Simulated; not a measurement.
# PBE/6-31G(d) (spherical functions) run of C4H8O2 (SMILES C1COCOC1)

Aim: the vertical ionisation energy of C4H8O2 at PBE/6-31G* (spherical functions), from 2 runs. 

The calculation is run with an electronic-structure code.

44 further runs of the same task are left out: 44 set aside as unsound or not needed. Runs told in other sessions of the task aren't counted.

## Step 1: The system as given

C4H8O2 has 14 atoms, charge 0, and is taken as a singlet. As SMILES, `C1COCOC1`. Geometry: relaxed at PBE0-D4/def2-TZVP. The six-membered ring is boat-like, not the chair, which as a rule lies lower.

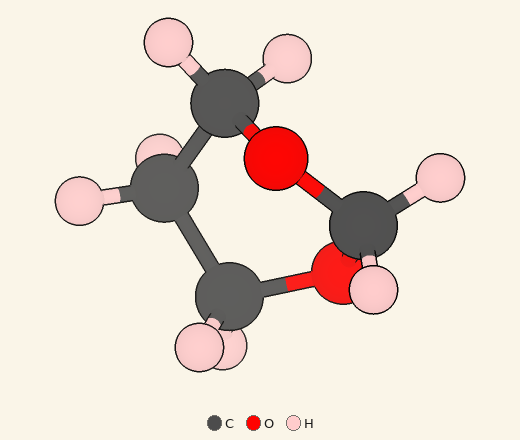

The structure, seen from a chosen angle (carbon dark grey, oxygen red, hydrogen pink).

## Step 2: A single-point energy at PBE/6-31G(d) (spherical functions)

job.yaml

```yaml
crystal:
  periodic: [false, false, false]
  atoms:
    - {symbol: C, position_ang: [0.060400, 1.228640, 0.317060]}
    - {symbol: C, position_ang: [-0.651140, 0.640970, -0.900610]}
    - {symbol: O, position_ang: [0.042140, -0.514640, -1.332870]}
    - {symbol: C, position_ang: [-0.076310, -1.551910, -0.400450]}
    - {symbol: O, position_ang: [-0.120960, -1.087780, 0.919380]}
    - {symbol: C, position_ang: [0.685800, 0.063530, 1.082380]}
    - {symbol: H, position_ang: [-0.655940, 1.769700, 0.940910]}
    - {symbol: H, position_ang: [0.838050, 1.935200, 0.015200]}
    - {symbol: H, position_ang: [-0.662310, 1.330640, -1.744760]}
    - {symbol: H, position_ang: [-1.690430, 0.386110, -0.655670]}
    - {symbol: H, position_ang: [-1.006190, -2.118260, -0.548170]}
    - {symbol: H, position_ang: [0.793780, -2.201970, -0.566610]}
    - {symbol: H, position_ang: [0.740390, 0.255580, 2.154050]}
    - {symbol: H, position_ang: [1.702720, -0.135820, 0.720160]}
basis:
  gaussian:
    orbitals: 6-31G_st_-spherical.json
output: {orbitals: {seedname: orbitals}}
hamiltonian:
  xc: {name: PBE}
accuracy: high
```

The basis set 6-31G* is read from a file made from the Basis Set Exchange's data (not shown).

Started as:

```bash
$ dft run job.yaml --threads 1 --pin off --max-ram 3480MiB --events-out events.jsonl --progress --plain --runs-dir runs
```

Output:

```text
Warning: RAYON_NUM_THREADS=1 ignored (pool sized by the plan → 1); use --threads N
Functional definition: PBE
  name "PBE"
  parameter kappa = 0.804
  parameter beta = 0.06672455060314922
  exchange = pbe_x(kappa = kappa, mu = beta*pi^2/3)
  correlation = pbe_c(beta = beta)
2557 factors; integrals over basis functions are off by at most 3.6e-9 eV
mean field evaluation 1: about -8353.5098 eV, gradient 5.8e1 eV
mean field evaluation 2: about -8344.6575 eV, gradient 8.7e1 eV
mean field evaluation 4: about -8361.3725 eV, gradient 4.8e0 eV
mean field evaluation 8: about -8361.4073 eV, gradient 8.4e-2 eV
mean field evaluation 16: about -8361.4074 eV, gradient 3.5e-6 eV
mean field -8361.40736089 eV, -307.2760529472 hartree, gradient 9.1e-8 eV, S^2 0.000000; 0 other end points of the search recorded, 0 dependent functions left out
reference -8361.40736338 eV, -307.2760530388 hartree; 24, 24 occupied and 76, 76 virtual orbitals, 2557 factors
Total energy: -8361.40736338 eV, -307.2760530388 hartree
```

Wall time 11 s (1 thread of Arm Neoverse V1, shared host); peak memory 0.32 GiB.

## Step 3: The doublet cation, same level

molecule.yaml

```yaml
crystal:
  periodic: [false, false, false]
  atoms:
    - {symbol: C, position_ang: [0.060400, 1.228640, 0.317060]}
    - {symbol: C, position_ang: [-0.651140, 0.640970, -0.900610]}
    - {symbol: O, position_ang: [0.042140, -0.514640, -1.332870]}
    - {symbol: C, position_ang: [-0.076310, -1.551910, -0.400450]}
    - {symbol: O, position_ang: [-0.120960, -1.087780, 0.919380]}
    - {symbol: C, position_ang: [0.685800, 0.063530, 1.082380]}
    - {symbol: H, position_ang: [-0.655940, 1.769700, 0.940910]}
    - {symbol: H, position_ang: [0.838050, 1.935200, 0.015200]}
    - {symbol: H, position_ang: [-0.662310, 1.330640, -1.744760]}
    - {symbol: H, position_ang: [-1.690430, 0.386110, -0.655670]}
    - {symbol: H, position_ang: [-1.006190, -2.118260, -0.548170]}
    - {symbol: H, position_ang: [0.793780, -2.201970, -0.566610]}
    - {symbol: H, position_ang: [0.740390, 0.255580, 2.154050]}
    - {symbol: H, position_ang: [1.702720, -0.135820, 0.720160]}
basis:
  gaussian:
    orbitals: 6-31G_st_-spherical.json
accuracy: high
hamiltonian:
  xc: pbe
magnetization:
  spin_polarized: true
  initial_magnetization: 1
total_charge: 1
output: {orbitals: {seedname: orbitals}}
```

The basis set 6-31G* is read from a file made from the Basis Set Exchange's data (not shown).

Started as:

```bash
$ dft run molecule.yaml --threads 1 --pin off --max-ram 3480MiB --events-out events.jsonl --progress --plain --runs-dir runs
```

Output (excerpt; [...] marks lines left out):

```text
Warning: RAYON_NUM_THREADS=1 ignored (pool sized by the plan → 1); use --threads N
[... 6 set-up lines as earlier in the session ...]
2558 factors; integrals over basis functions are off by at most 3.6e-9 eV
mean field evaluation 1: about -8340.1076 eV, gradient 5.2e1 eV
mean field evaluation 2: about -8324.9268 eV, gradient 7.7e1 eV
mean field evaluation 4: about -8352.6145 eV, gradient 5.4e0 eV
mean field evaluation 8: about -8352.7522 eV, gradient 6.1e-1 eV
mean field evaluation 16: about -8352.7439 eV, gradient 2.1e-4 eV
mean field evaluation 32: about -8351.8014 eV, gradient 2.2e0 eV
mean field -8352.74385934 eV, -306.9576751375 hartree, gradient 3.8e-8 eV, S^2 0.751577; 2 other end points of the search recorded, 0 dependent functions left out
reference -8352.74386180 eV, -306.9576752278 hartree; 24, 23 occupied and 76, 77 virtual orbitals, 2558 factors
Total energy: -8352.74386180 eV, -306.9576752278 hartree
```

Run time: 29 s. Hardware: 1 thread of Arm Neoverse V1, shared host; peak memory 0.4 GiB.

## Step 4: Outcome

At PBE/6-31G* (spherical functions):

| quantity | value |
| --- | --- |
| singlet C4H8O2: total energy | -307.27605 Eh |
| singlet C4H8O2: HOMO energy | -5.32 eV |
| singlet C4H8O2: LUMO energy | 1.84 eV |
| singlet C4H8O2: HOMO–LUMO gap | 7.16 eV |
| doublet cation: total energy | -306.95768 Eh |
| doublet cation: HOMO energy (highest over α and β) | -12.75 eV |
| doublet cation: LUMO energy (lowest over α and β) | -11.99 eV |
| doublet cation: ⟨S²⟩ | 0.752 |
| vertical ionisation energy (to the doublet cation) | 8.664 eV |

Removing an electron at fixed nuclei costs 8.66 eV (836 kJ/mol). −ε(HOMO) before ionisation, 5.32 eV, is 3.34 eV below this ionisation energy.
